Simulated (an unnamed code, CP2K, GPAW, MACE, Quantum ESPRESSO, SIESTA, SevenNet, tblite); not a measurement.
# H-capped AlAs nanowire along [111] (40 atoms) in CP2K

Wanted: CP2K inputs and outputs for H-capped AlAs nanowire along [111] (40 atoms), checked against a plane-wave reference.

Calculated with CP2K 2026.2; the method is named at each step.

### 1. Starting point

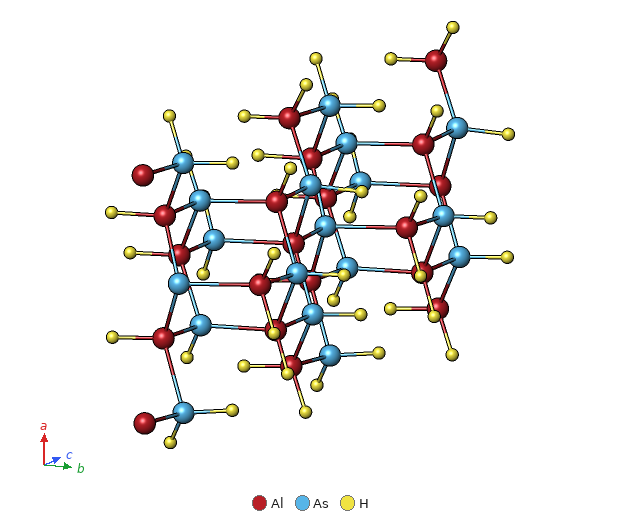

The cell as given, at a slant to the c axis (aluminium red, arsenic blue, hydrogen yellow). 1×1×2 cells are drawn. Some periodic images of atoms are drawn too.

The cell holds 40 atoms: 9 Al, 9 As and 22 H. Cell: a = 19.586 Å, b = 16.545 Å, c = 9.805 Å, α = 90.0°, β = 90.0°, γ = 90.0°. It derives from AlAs (zinc-blende). Diamond section of size parameter 4.53 Å cut from zinc-blende AlAs (a = 5.661 Å) along [111], 1 period, broken bonds capped with H, 9 Å of vacuum. Then every atom was moved at random, 0.05 Å r.m.s. a Cartesian component (hydrogen 0.6 of that). Regions: wire, 18 atoms (9 Al and 9 As); hydrogen, 22 atoms (22 H). Vacuum lies along a and b. The structure's axis is c.

The yardstick, on the same geometry:

```
method                                           : Kohn-Sham DFT, PBE, PAW, plane waves (unnamed code); cutoff 420 eV, Γ point, fermi-dirac smearing of 0.05 eV; PAW set soft_2
r.m.s. force component                           : 0.7893 eV/Å
longest force                                    : 3.625 eV/Å
gap (highest filled to lowest empty level) : 3.3 eV
SCF cycles                                       : 8
time                                             : 6 s on 8 threads of Arm Neoverse V2, shared host
CPU time                                         : 43 s
```

### 2. PBE, DZVP-MOLOPT-SR, 450/50 Ry, diagonalisation

Method: Kohn-Sham DFT, PBE, GTH-PBE pseudopotentials, Gaussian and plane waves, DZVP-MOLOPT-SR-GTH, diagonalisation.

input.inp

```
&GLOBAL
  PROJECT cell
  RUN_TYPE ENERGY_FORCE
  PRINT_LEVEL LOW
&END GLOBAL
&FORCE_EVAL
  METHOD QS
  &DFT
    BASIS_SET_FILE_NAME BASIS_MOLOPT
    POTENTIAL_FILE_NAME GTH_POTENTIALS
    &MGRID
      CUTOFF 450
      REL_CUTOFF 50
    &END MGRID
    &QS
      EPS_DEFAULT 1.0E-12
    &END QS
    &SCF
      SCF_GUESS ATOMIC
      EPS_SCF 1.0E-06
      MAX_SCF 200
      ADDED_MOS 20
      &DIAGONALIZATION
        ALGORITHM STANDARD
      &END DIAGONALIZATION
      &SMEAR ON
        METHOD FERMI_DIRAC
        ELECTRONIC_TEMPERATURE [K] 580
      &END SMEAR
      &MIXING
        METHOD BROYDEN_MIXING
        ALPHA 0.15
        NBROYDEN 8
      &END MIXING
      &PRINT
        &RESTART OFF
        &END RESTART
      &END PRINT
    &END SCF
    &XC
      &XC_FUNCTIONAL PBE
      &END XC_FUNCTIONAL
    &END XC
    &PRINT
      &MULLIKEN ON
      &END MULLIKEN
      &LOWDIN ON
      &END LOWDIN
      &HIRSHFELD ON
      &END HIRSHFELD
      &MO ON
        EIGENVALUES T
        OCCUPATION_NUMBERS T
        MO_INDEX_RANGE 36 59
        &EACH
          QS_SCF 0
        &END EACH
        ADD_LAST NUMERIC
      &END MO
    &END PRINT
  &END DFT
  &SUBSYS
    &CELL
      A 19.58599 0.00000 0.00000
      B 0.00000 16.54490 0.00000
      C 0.00000 0.00000 9.80514
    &END CELL
    &COORD
      SCALED
      Al 0.40017 0.43473 0.33057
      As 0.39726 0.43327 0.58988
      Al 0.29761 0.49961 0.99660
      As 0.29248 0.50596 0.24116
      Al 0.39372 0.57019 0.66616
      As 0.39667 0.57266 0.91203
      Al 0.60022 0.43476 0.33891
      As 0.60208 0.43327 0.58435
      Al 0.49938 0.36368 0.66431
      As 0.50020 0.35906 0.91517
      Al 0.49930 0.50529 0.99436
      As 0.50204 0.49254 0.25247
      Al 0.50395 0.63927 0.34104
      As 0.50049 0.64209 0.58365
      Al 0.60377 0.57172 0.66841
      As 0.60780 0.56853 0.91016
      Al 0.70300 0.49340 0.00384
      As 0.70028 0.50076 0.25553
      H 0.39904 0.34135 0.27866
      H 0.33598 0.38833 0.63823
      H 0.29460 0.41232 0.95084
      H 0.23048 0.54545 0.94884
      H 0.29811 0.59181 0.30206
      H 0.23418 0.45865 0.30140
      H 0.33068 0.61282 0.61260
      H 0.39777 0.65735 0.97010
      H 0.60375 0.34035 0.27593
      H 0.66632 0.38746 0.63322
      H 0.50026 0.27328 0.61550
      H 0.56327 0.31916 0.96978
      H 0.43616 0.31953 0.96762
      H 0.56506 0.68764 0.28289
      H 0.43414 0.68755 0.28220
      H 0.49957 0.72642 0.63720
      H 0.66731 0.61733 0.61790
      H 0.59961 0.65965 0.97019
      H 0.70472 0.41408 0.94788
      H 0.76765 0.54793 0.94582
      H 0.76893 0.45571 0.30449
      H 0.70368 0.59271 0.30072
    &END COORD
    &KIND Al
      BASIS_SET DZVP-MOLOPT-SR-GTH-q3
      POTENTIAL GTH-PBE-q3
    &END KIND
    &KIND As
      BASIS_SET DZVP-MOLOPT-SR-GTH-q5
      POTENTIAL GTH-PBE-q5
    &END KIND
    &KIND H
      BASIS_SET DZVP-MOLOPT-SR-GTH-q1
      POTENTIAL GTH-PBE-q1
    &END KIND
  &END SUBSYS
  &PRINT
    &FORCES ON
    &END FORCES
  &END PRINT
&END FORCE_EVAL
```

Command:

```
> OMP_NUM_THREADS=1 cp2k.psmp -i input.inp > output.txt
```

Numbers of over 12 decimals in the logs are rounded to 6 here.

Log:

```text
CP2K| version string:                                       CP2K version 2026.2
 CP2K| Input file name                                                 input.inp
 GLOBAL| Basis set file name                                        BASIS_MOLOPT
 GLOBAL| Potential file name                                      GTH_POTENTIALS
 GLOBAL| Run type                                                   ENERGY_FORCE
 GLOBAL| Total number of message passing processes                             1
 GLOBAL| Number of threads for this process                                    1
 TOTAL NUMBERS AND MAXIMUM NUMBERS
  Total number of            - Atomic kinds:                                   3
                             - Atoms:                                         40
                             - Shell sets:                                    40
                             - Shells:                                       156
                             - Primitive Cartesian functions:                182
                             - Cartesian basis functions:                    362
                             - Spherical basis functions:                    344
  Maximum angular momentum of- Orbital basis functions:                        2
                             - Local part of the GTH pseudopotential:          2
                             - Non-local part of the GTH pseudopotential:      4
 SCF PARAMETERS         Density guess:                                    ATOMIC
                        max_scf:                                             200
                        eps_scf:                                        1.00E-06
                        added MOs                                        20    0
                        Mixing method:                            BROYDEN_MIXING
                                                charge density mixing in g-space
                        Smear method:                                FERMI_DIRAC
                        Electronic temperature [K]:                        580.0
                        Electronic temperature [a.u.]:                  1.84E-03
                        Accuracy threshold:                             1.00E-10
 Extrapolation method: initial_guess
 Number of electrons:                                                         94
 Number of occupied orbitals:                                                 47
 Number of molecular orbitals:                                                67
 Number of orbital functions:                                                344
 Number of independent orbital functions:                                    344
 SCF WAVEFUNCTION OPTIMIZATION
  Step     Update method      Convergence         Total energy    Change
     1 NoMix/Diag. 0.15E+00     1.10068268       -85.8241294948 -8.58E+01
     2 Broy./Diag. 0.15E+00     0.03607590       -88.3718336758 -2.55E+00
     3 Broy./Diag. 0.15E+00     0.12634850       -87.8780220279  4.94E-01
     4 Broy./Diag. 0.15E+00     0.00946449       -88.4589172745 -5.81E-01
[...]
31 Broy./Diag. 0.15E+00     0.00000194       -88.1444757013 -1.57E-05
    32 Broy./Diag. 0.15E+00     0.00000085       -88.1444954601 -1.98E-05
  *** SCF run converged in    32 steps ***
  Electronic density on regular grids:        -94.0000000000        0.0000000000
  Core density on regular grids:               93.9999999998       -0.0000000002
  Total charge density on r-space grids:       -0.0000000002
  Total charge density g-space grids:          -0.0000000002
  Overlap energy of the core charge distribution:               4.73433e-06
  Self energy of the core charge distribution:               -203.867736
  Core Hamiltonian energy:                                     48.997513
  Hartree energy:                                              95.692000
  Exchange-correlation energy:                                -28.966277
  Electronic entropic energy:                                  -0.000000
  Fermi energy:                                                -0.098180
  Total energy:                                               -88.144495
  Total energy (extrapolated to T->0):                        -88.144495
 MO| EIGENVALUES AND OCCUPATION NUMBERS
 MO|
 MO|  Index      Eigenvalue [a.u.]        Eigenvalue [eV]             Occupation
 MO|     36              -0.211420              -5.753025               2.000000
 MO|     37              -0.207052              -5.634165               2.000000
 MO|     38              -0.202527              -5.511035               2.000000
[...]
MO|     58               0.006861               0.186699               0.000000
 MO|     59               0.013883               0.377780               0.000000
 MO| Sum:                                                              94.000000
 MO| E(Fermi):           -0.098180 a.u.         -2.671625 eV
 !-----------------------------------------------------------------------------!
                     Mulliken Population Analysis
 #  Atom  Element  Kind  Atomic population                           Net charge
       1     Al       1          2.769713                              0.230287
       2     As       2          5.439958                             -0.439958
       3     Al       1          3.048599                             -0.048599
[...]
# Total charge                             94.000000                  0.000000
 !-----------------------------------------------------------------------------!
 !-----------------------------------------------------------------------------!
                           Hirshfeld Charges
  #Atom  Element  Kind  Ref Charge     Population                    Net charge
      1       Al     1       3.000          3.141                        -0.141
      2       As     2       5.000          5.807                        -0.807
      3       Al     1       3.000          3.820                        -0.820
[...]
39       H      3       1.000          0.467                         0.533
     40       H      3       1.000          0.462                         0.538
  Total Charge                                                            0.001
 !-----------------------------------------------------------------------------!
 LOWDIN POPULATION ANALYSIS
 #  Atom  Element  Kind  Atomic population                           Net charge
[...]
39     H        3          0.993236                              0.006764
      40     H        3          1.023535                             -0.023535
 # Total charge                             94.000000                 -0.000000
 ENERGY| Total FORCE_EVAL ( QS ) energy [hartree]            -88.144524
 FORCES| Atomic forces [hartree/bohr]
 FORCES|   Atom     x               y               z               |f|
 FORCES|      1 -2.19198933E-02 -2.42276581E-02  2.96578652E-03   3.28063565E-02
 FORCES|      2  1.22481412E-02  2.50904332E-03 -1.47616523E-02   1.93447316E-02
 FORCES|      3 -2.56601010E-02  2.02448063E-02 -1.28397616E-02   3.51162703E-02
[...]
FORCES|     39 -2.20625345E-02  1.83333946E-02 -3.74595850E-03   2.89292411E-02
 FORCES|     40  5.76778092E-03 -2.21028783E-02 -3.14247999E-03   2.30581809E-02
 FORCES| Sum    -9.80412523E-07  2.26627139E-06 -2.67973332E-07
 FORCES| Total atomic force                                       2.48374806E-06
```

Banners, paths, timers and routine set-up lines are dropped from the logs unmarked, and long logs keep their key lines alone; longer cuts are marked.

Numbers from this run, and their distance from the reference:

| Quantity | Value |
| --- | --- |
| r.m.s. force component | 0.8229 eV/Å |
| r.m.s. difference of force components | 84.37 meV/Å |
| longest difference of force vectors | 322.4 meV/Å |
| force difference over r.m.s. force | 10.69 % |
| slope of forces against the reference's | 1.038 |
| correlation of force components | 0.9954 |
| gap (highest filled to lowest empty level) | 3.494 eV |
| gap difference | 0.1941 eV |

Length of the force difference by element (eV/Å):

```tsv
element	atoms	mean	most
Al	9	0.20	0.32
As	9	0.096	0.18
H	22	0.11	0.25
```

Levels nearest the highest filled one (eV from it): -1.25, -1.13, -1.01, -0.92, -0.86, -0.72, -0.62, -0.47, -0.22, -0.19, -0.10, 0.00, 3.49, 3.64, 3.74, 3.88, 4.04, 4.10, 4.31, 4.47, 4.53, 4.65, 4.69, 4.88.

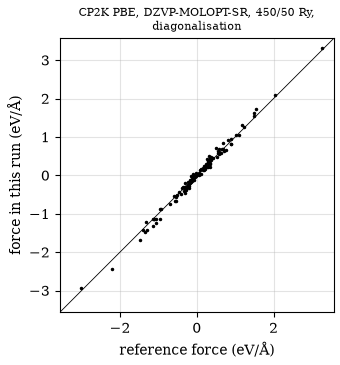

Force components against those of the reference; the line marks equality.

The surroundings of Al15, picked at random, nearest first, numbered as they follow in the input and with coordinates relative to it.

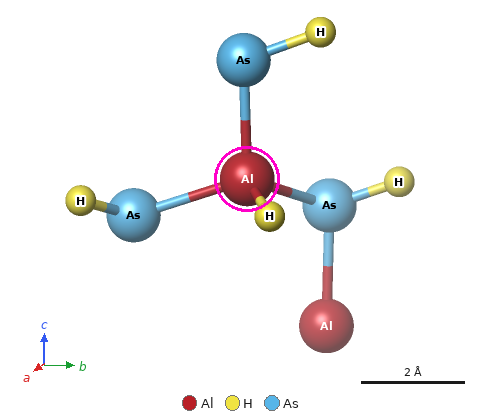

The atoms of the table, within 3.9 Å (arrows a, b, c point along x, y, z); some may hide others; the central atom is ringed.

```tsv
atom	x	y	z	distance (Å)	bonds	Mulliken charge (e)	Fx	Fy	Fz (eV/Å)
Al15	0.00	0.00	0.00	0.00	4	0.27	-0.02	0.68	-0.48
H35	1.24	0.75	-0.50	1.54	1	0.07	0.63	0.30	-0.31
As16	0.08	-0.05	2.37	2.37	4	-0.45	-1.13	1.05	1.54
As8	-0.03	-2.29	-0.82	2.43	4	-0.46	0.02	-0.12	0.59
As14	-2.02	1.16	-0.83	2.48	4	-0.42	-0.31	-1.46	0.68
H34	-2.04	2.56	-0.31	3.29	1	0.11	0.02	0.44	0.18
H36	-0.08	1.45	2.96	3.30	1	0.15	0.21	-1.43	-0.54
H28	1.23	-3.05	-0.35	3.30	1	0.13	-0.42	0.23	-0.08
Al13	-1.96	1.12	-3.21	3.92	4	-0.18	-1.42	0.71	-1.69
```

Forces lie 11 % from the reference's.

### 3. PBE, TZVP-MOLOPT (SR for Al, As), 450/50 Ry, diagonalisation

Method: Kohn-Sham DFT, PBE, GTH-PBE pseudopotentials, Gaussian and plane waves, TZVP-MOLOPT-GTH, diagonalisation.

Edit input.inp of step 2 so:

```diff
@@ -9,2 +9,3 @@
     BASIS_SET_FILE_NAME BASIS_MOLOPT
+    BASIS_SET_FILE_NAME BASIS_MOLOPT_UCL
     POTENTIAL_FILE_NAME GTH_POTENTIALS
@@ -48,4 +49,2 @@
       &END LOWDIN
-      &HIRSHFELD ON
-      &END HIRSHFELD
       &MO ON
@@ -72,3 +71,3 @@
     &KIND Al
-      BASIS_SET DZVP-MOLOPT-SR-GTH-q3
+      BASIS_SET TZVP-MOLOPT-SR-GTH-q3
       POTENTIAL GTH-PBE-q3
@@ -76,3 +75,3 @@
     &KIND As
-      BASIS_SET DZVP-MOLOPT-SR-GTH-q5
+      BASIS_SET TZVP-MOLOPT-SR-GTH-q5
       POTENTIAL GTH-PBE-q5
@@ -80,3 +79,3 @@
     &KIND H
-      BASIS_SET DZVP-MOLOPT-SR-GTH-q1
+      BASIS_SET TZVP-MOLOPT-GTH-q1
       POTENTIAL GTH-PBE-q1
```

Command:

```
> OMP_NUM_THREADS=2 cp2k.psmp -i input.inp > output.txt
```

Log:

```text
CP2K| version string:                                       CP2K version 2026.2
 CP2K| Input file name                                                 input.inp
 GLOBAL| Basis set file name                                        BASIS_MOLOPT
 GLOBAL| Potential file name                                      GTH_POTENTIALS
 GLOBAL| Run type                                                   ENERGY_FORCE
 GLOBAL| Total number of message passing processes                             1
 GLOBAL| Number of threads for this process                                    2
[... lines left out ...]
                        Smear method:                                FERMI_DIRAC
[... lines left out ...]
 Number of electrons:                                                         94
[... lines left out ...]
  Step     Update method    Convergence         Total energy    Change
[... lines left out ...]
  *** SCF run converged in    33 steps ***
[... lines left out ...]
  Fermi energy:                                                -0.107840
  Total energy:                                               -88.194311
  Total energy (extrapolated to T->0):                        -88.194311
[... lines left out ...]
 MO| E(Fermi):           -0.107840 a.u.         -2.934482 eV
[... lines left out ...]
       2     As       2          5.188135                             -0.188135
       3     Al       1          2.739278                              0.260722
[...]
# Total charge                             94.000000                 -0.000000
 !-----------------------------------------------------------------------------!
 LOWDIN POPULATION ANALYSIS
 #  Atom  Element  Kind  Atomic population                           Net charge
[...]
39     H        3          0.976383                              0.023617
      40     H        3          0.986565                              0.013435
 # Total charge                             94.000000                  0.000000
 ENERGY| Total FORCE_EVAL ( QS ) energy [hartree]            -88.194334
 FORCES| Atomic forces [hartree/bohr]
 FORCES|   Atom     x               y               z               |f|
 FORCES|      1 -2.15191033E-02 -2.17139597E-02  3.82247839E-03   3.08087519E-02
 FORCES|      2  1.17954232E-02  2.36570870E-03 -1.42624414E-02   1.86586661E-02
 FORCES|      3 -2.33859455E-02  2.06326906E-02 -1.15477920E-02   3.32560050E-02
[...]
FORCES|     39 -2.03604600E-02  1.69016321E-02 -3.20209449E-03   2.66545851E-02
 FORCES|     40  5.56341545E-03 -2.10962086E-02 -3.09702390E-03   2.20361786E-02
 FORCES| Sum     2.15402600E-06 -6.31307336E-06  2.52861685E-06
 FORCES| Total atomic force                                       7.13362645E-06
```

Numbers from this run, and their distance from the reference:

| Item | Value |
| --- | --- |
| r.m.s. force component | 0.7908 eV/Å |
| r.m.s. difference of force components | 39.96 meV/Å |
| longest difference of force vectors | 103.8 meV/Å |
| force difference over r.m.s. force | 5.063 % |
| slope of forces against the reference's | 1.001 |
| correlation of force components | 0.9987 |
| gap (highest filled to lowest empty level) | 3.351 eV |
| gap difference | 0.0514 eV |

Against the first run (11 %), the force difference from the reference is 5.1 %, with 438 basis functions against 344: the larger basis brings the forces nearer.

[end of part 1 of 3]

[Also dropped from logs without a mark: logging warnings of Python, and SIESTA's first energy breakdown and zero terms.]

[Logs are printed without paths, hosts, clocks, repeated set-up lines and the standing remarks that a program may print on its own settings, such as how far it seeks lower states.]

[Hosts, paths, dates, database ids (printed as entryN), source tags and the programs' standing remarks are cut or masked in the printed files.]

[This study's Quantum ESPRESSO runs used version 7.5.]
